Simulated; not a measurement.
```xyz
8
charge -1, multiplicity 1
C     0.3967   -0.1711    0.5488
C     0.0229    0.8866   -0.1387
Si   -0.6600    2.3016   -0.8742
N    -0.3110   -1.4250    0.5986
H     0.0825    2.1864   -2.2321
H     1.2722   -0.1763    1.2068
H     0.3004   -2.1951    0.3424
H    -1.0579   -1.3826   -0.0872
```

Describe the molecule in this file.

The species is C₂H₄NSi⁻. This geometry has C1 symmetry. Coordination, clear cases only: 1 C trigonal planar; 1 Si bent; 1 N trigonal pyramidal.

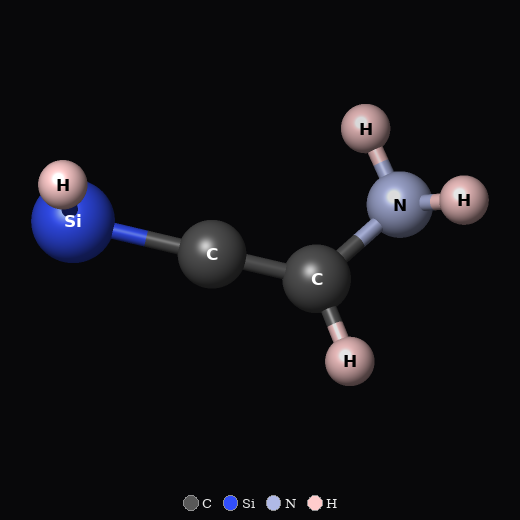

The picture comes from a calculation with the program.

Run time: the r2SCAN-D4/def2-TZVPPD run behind this (8 atoms in its input) needed 2.1 s on 2 threads of AMD EPYC 9B45. The host was shared, and the program was a development build.
